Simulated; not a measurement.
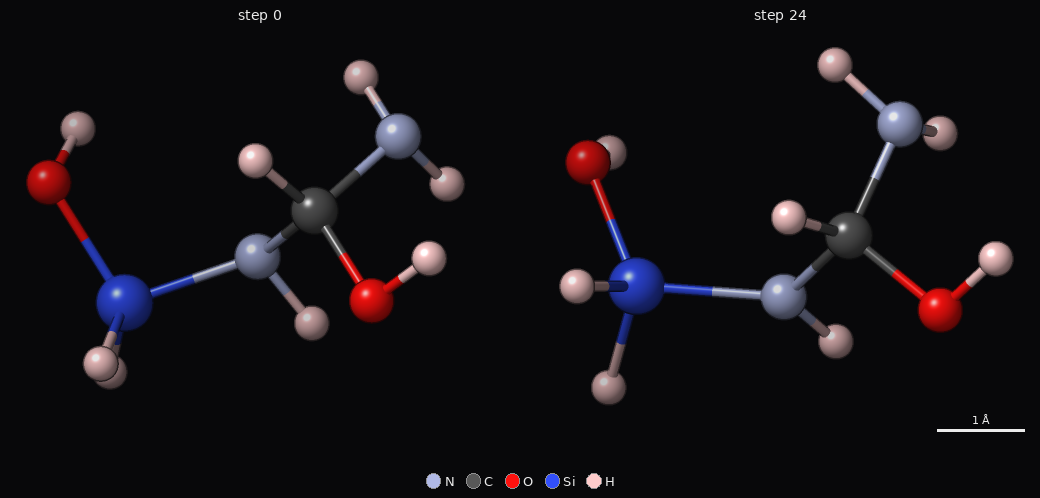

The structure of CH$_{8}$N$_{2}$O$_{2}$Si before (left) and after (right) a relaxation, at one scale.

The picture is a ball-and-stick view, seen at a tilt.

The run was meant to prepare an end point of a later path (hydrogen shift) calculation, from a guessed geometry; whether the relaxed structure still is that end point isn't judged here.

The calculation used an electronic-structure code, RKS PBE/6-31G*. (no spin polarisation; force threshold 0.02 eV/Å; at most 50 steps)

> What changed between the two?

The atom that moves furthest after the best rigid fit is an H atom (1.03 Å). By element the largest moves are H 1.03 Å, O 0.61 Å, N 0.53 Å, C 0.35 Å, Si 0.22 Å. Among the contacts that change: N–Si 1.635 → 1.733 Å, C–N 1.387 → 1.466 Å, H–N 0.958 → 1.028 Å, H–Si 1.440 → 1.502 Å. Among the angles between lasting bonds that change: N–Si–O 103.3° → 117.2°, Si–N–H 108.6° → 121.3°, N–C–N 105.6° → 117.8°. Among other motions, groups turn about O–Si by about 20°. After 24 geometry steps the energy has fallen by 26.2 kcal/mol. The largest force component goes from 3.2 to 0.0094 eV/Å. Cost: 93 s on 2 threads of Intel(R) Xeon(R) Platinum 8259CL CPU @ 2.50GHz (Skylake/Cascade Lake) (shared host), peak memory 0.18 GiB.
